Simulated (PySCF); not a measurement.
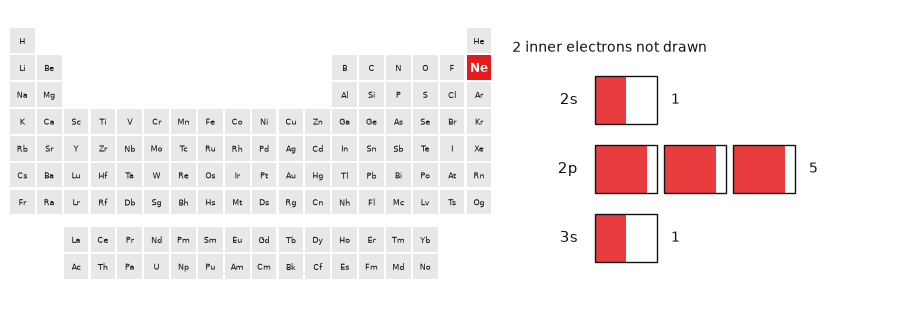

**Figure 1.** Left, the place of neon in the periodic table; right, the outer shells of the nominal configuration: a box for each of the 2l + 1 orbitals, shaded by the share of the shell that is filled, with the electron count at the right.

# Atomic calculation, with input and output: Ne⁺

System: Ne⁺, configuration 1s2 2s1 2p5 3s1, multiplicity 4.
Method: unrestricted PBE0, x2c-TZVPPall plus 1 even-tempered diffuse shell per l, spin-free X2C-1e, Gaussian nucleus (PySCF).

**Input file**
```python
from pyscf import gto, scf, dft, mp, cc
import basis_set_exchange as bse
mol = gto.M(atom="Ne 0 0 0", charge=1, spin=3, symmetry="D2h",
            basis=gto.basis.parse(bse.get_basis("x2c-TZVPPall", elements=["Ne"], fmt="nwchem", augment_diffuse=1)),
            nucmod="G")
mf = dft.UKS(mol, xc="PBE0").sfx2c1e()
mf.irrep_nelec = {'Ag': (3, 1), 'B1u': (1, 1), 'B2u': (1, 1), 'B3u': (1, 0)}
mf.kernel()
```

The script is an equivalent of what the driver set up; the driver started from orbitals of its own, so the log can be shorter than this script's would be, and it computed the properties (radii, ⟨L²⟩, response) afterwards. It held the occupations shell by shell, which the script's counts by irreducible representation don't always enforce.

**Log (extracts)**
```
damping factor = 0
level_shift factor = 0
DIIS = <class 'pyscf.scf.diis.CDIIS'>
diis_start_cycle = 1
diis_space = 10
diis_damp = 0
SCF conv_tol = 1e-09
SCF conv_tol_grad = None
number electrons alpha = 6  beta = 3
XC functionals = PBE0
    C. Adamo and V. Barone.,  J. Chem. Phys. 110, 6158 (1999)
    M. Ernzerhof and G. E. Scuseria.,  J. Chem. Phys. 110, 5029 (1999)
cycle= 1 E= -126.335228305558  delta_E= -0.00467  |g|= 0.012  |ddm|= 0.0941
cycle= 2 E= -126.335265728513  delta_E= -3.74e-05  |g|= 0.00285  |ddm|= 0.023
cycle= 3 E= -126.335267628873  delta_E= -1.9e-06  |g|= 0.00116  |ddm|= 0.00613
cycle= 4 E= -126.335267907288  delta_E= -2.78e-07  |g|= 5.79e-05  |ddm|= 0.000786
cycle= 5 E= -126.335267908665  delta_E= -1.38e-09  |g|= 1.9e-06  |ddm|= 0.000166
cycle= 6 E= -126.335267908666  delta_E= -1.45e-12  |g|= 1.49e-07  |ddm|= 5.77e-06
converged SCF energy = -126.335267908666  <S^2> = 3.7511013  2S+1 = 4.0005506
```

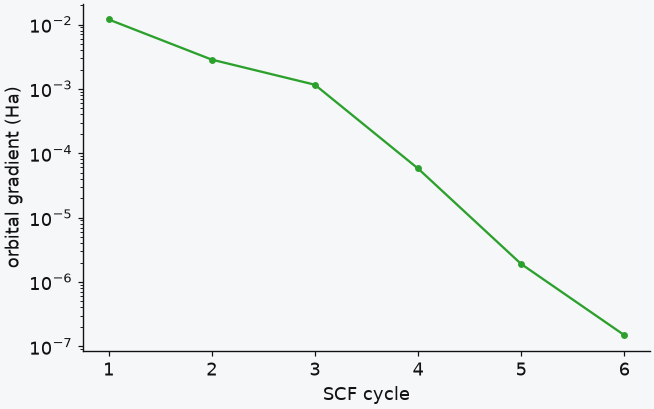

**Figure 2.** Convergence: orbital gradient against the SCF cycle. The residual falls at every step. It goes from 0.012 to 1.5×10⁻⁷ in 6 steps.

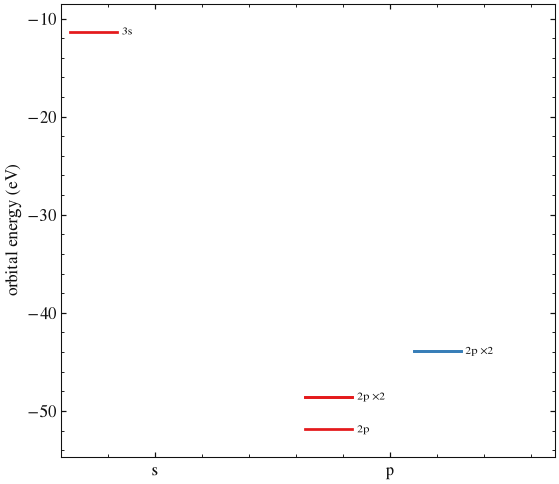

**Figure 3.** Orbital energies of the mean field, from the top down to −51.9 eV, by angular momentum, α spin at the left of each column and β at the right; ×n counts the orbitals under one label. Empty levels that the record names by l alone aren't drawn. The highest filled orbital is 3s α at −11.3 eV, the lowest empty one s β at −61.5 eV.

**Results in brief**

- outcome: converged
- total energy: −126.335268 hartree
- ⟨S²⟩: 3.751
- ⟨L²⟩: 2.01
- SCF iterations: 6
- hardware: 1 CPU thread, shared host
- CPU time: 0.71 s (integrals apart)

**Notes**

The driver held the occupations shell by shell, and empty s levels lie below the filled 2p. This is not the ground configuration of the species.
